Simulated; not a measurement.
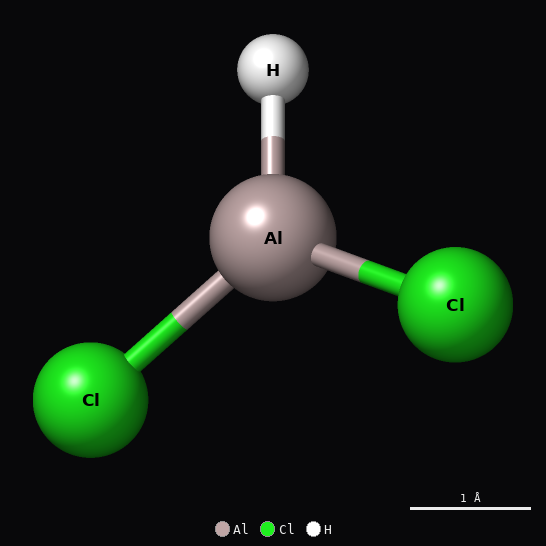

Rendered structure (ball-and-stick style).

The computed structure is the end point of a PBE0-D4/def2-TZVP optimisation.

> Give the formula.

AlCl2H, 4 atoms: 1 aluminium, 2 chlorine and 1 hydrogen.

> How many bonds of each kind are drawn?

2 Al–Cl, 1 Al–H. Sticks follow a distance rule.

> How many sets of symmetry-equivalent atoms are there?

3: 1 Al, 2 Cl, 1 H.

> What is the point group of this geometry?

C2v.

The parts below concern this one geometry. Atoms keep their numbers from picture to picture.

### Shape

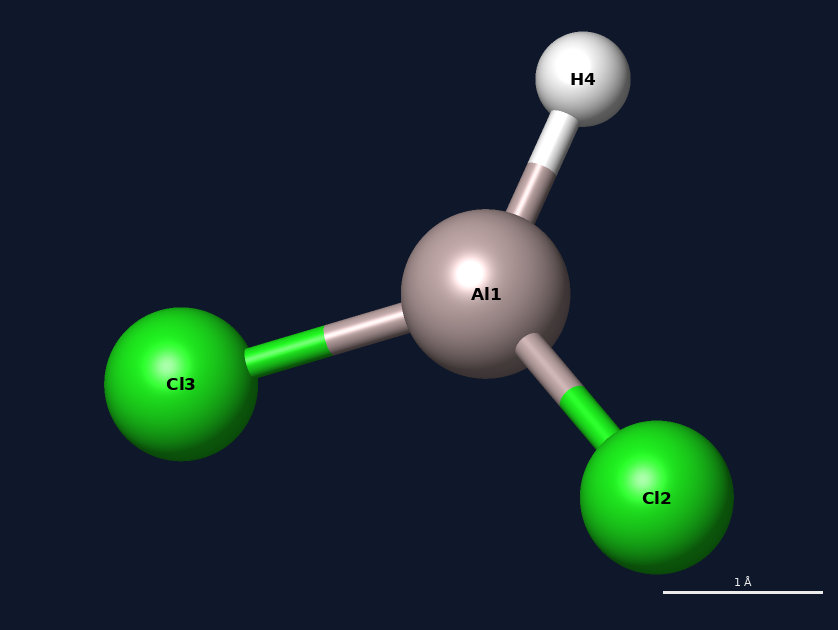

Numbered structure.

> Describe the coordination of atom 1.

Al1 has 3 neighbours (Cl2 at 2.08, Cl3 at 2.08, H4 at 1.56 Å); the arrangement is trigonal planar.

### Charges

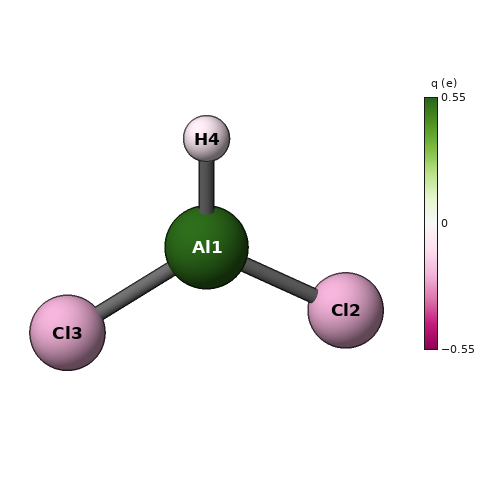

Atoms are coloured by their Mulliken charges. Level of theory: RKS PBE0-D4/def2-TZVP.

Give the Mulliken charges atom by atom.

```tsv
atom	value (e)
Al1	0.53
Cl2	−0.23
Cl3	−0.23
H4	−0.07
```

### Vibrations

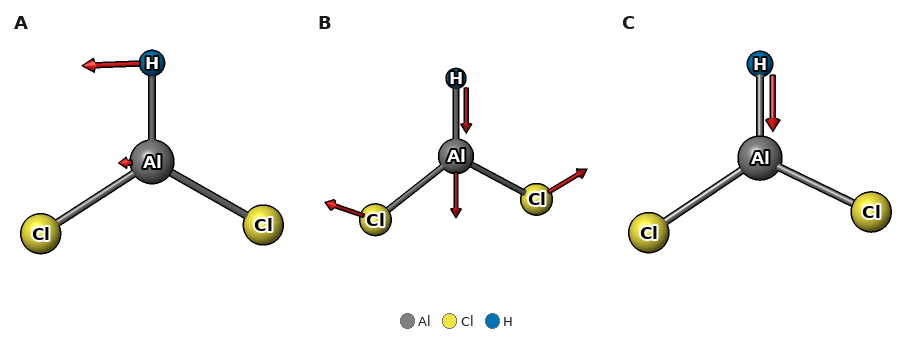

3 normal modes of one molecule or complex, as arrows. Harmonic vibrations computed with RKS PBE0-D4/def2-TZVP at a stationary point of the same level.

> Match the panels to the wavenumbers 160 cm⁻¹, 585 cm⁻¹, 2012 cm⁻¹.

A: 585 cm⁻¹
B: 160 cm⁻¹, Cl–Al–Cl bending
C: 2012 cm⁻¹, Al–H stretching

### Electronic properties

Method: RKS PBE0-D4/def2-TZVPP.

> What is the HOMO energy (Kohn–Sham orbital)?

−9.32 eV.

> What is the LUMO energy (Kohn–Sham orbital)?

−1.43 eV.

Mulliken values depend strongly on the basis set and can even reverse the polarity of a bond.

Wall times with 4 atoms in the input: PBE0-D4/def2-TZVPP, 1.4 s; PBE0-D4/def2-TZVP relaxation, 5.5 s; PBE0-D4/def2-TZVP vibrational analysis, 11 s. They ran on 2 threads (processor not recorded). The times give a sense of scale, and aren't a controlled comparison. The program was a development build.
